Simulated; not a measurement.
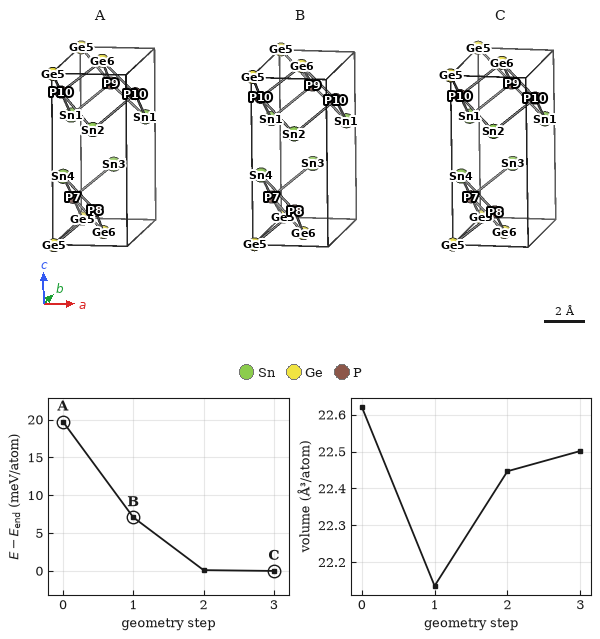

Frames of a relaxation of solid Sn2GeP2 (a generated structure, set up in P1) (coarse preliminary run), marked on the history of the run. Style: ball-and-stick. Shown: the cell of the calculation, slightly off an axis.

Method: DFT PBE, scalar-relativistic, plane waves, PAW. Settings: plane-wave cutoff 420 eV; k-point mesh 6 × 4 × 4; occupations gaussian; smearing width 0.2 eV; no spin polarisation; cell and atoms relaxed; force threshold 0.025 eV/Å; at most 60 steps.

Question: What happens along the run?

Answer: The run was cut off at its time limit before the program reported convergence, but its last step already meets the force threshold: the largest component is 0.0048 eV/Å against 0.025 eV/Å. The pressure is within 0.03 GPa of its target. Over 3 geometry steps the energy falls by 19.7 meV per atom. The largest force component goes from 0.6 to 0.0048 eV/Å. The pressure goes from 0.72 to 0.03 GPa. P9 moves most relative to the cell: 0.13 Å roughly along [3 1 1]. By element the largest moves are P 0.13 Å, Sn 0.07 Å, Ge 0.06 Å. Cell: a 3.814 → 3.872 Å (+1.5 %), b 6.694 → 6.654 Å (−0.6 %), c 8.869 → 8.735 Å (−1.5 %), α 91.9° → 90.8°, β 88.9° → 90.0°, γ 89.3° → 90.0°. Volume −0.5 %. Among the contacts that change: Ge5–P9 2.858 → 2.694 Å, Sn1–P10 2.862 → 2.707 Å, Sn1–P9 2.561 → 2.709 Å, Ge6–P7 2.559 → 2.691 Å. Bond angles that change, for instance: Sn1–P9–Ge5 172.8° → 179.5°, P8–Ge5–P9 92.8° → 88.1°, P8–Ge5–P9 175.3° → 179.9°. The space group (tolerance 0.01 Å) goes from P1 (No. 1) to C2/m (No. 12). Cost: 6.8 min on 1 thread of Arm Neoverse V2, with other jobs on the host, peak memory 0.78 GiB. From step 0 to 1: Sn4 moves most (0.16 Å), volume −2.1 %, energy −12.6 meV per atom. From step 1 to 3: Ge5 moves most (0.10 Å), volume +1.7 %, energy −7.1 meV per atom.

| step | E − E(0), meV/atom | largest force component, eV/Å | pressure, GPa | volume, Å³/atom |
| --- | --- | --- | --- | --- |
| 0 | 0.00 | 0.6035 | 0.72 | 22.622 |
| 1 | -12.64 | 0.3001 | 0.37 | 22.136 |
| 2 | -19.62 | 0.0151 | 0.11 | 22.447 |
| 3 | -19.73 | 0.0048 | 0.03 | 22.501 |

Limits of the set-up: without a dispersion correction the spacing of layers or molecules that only dispersion holds together is unreliable.
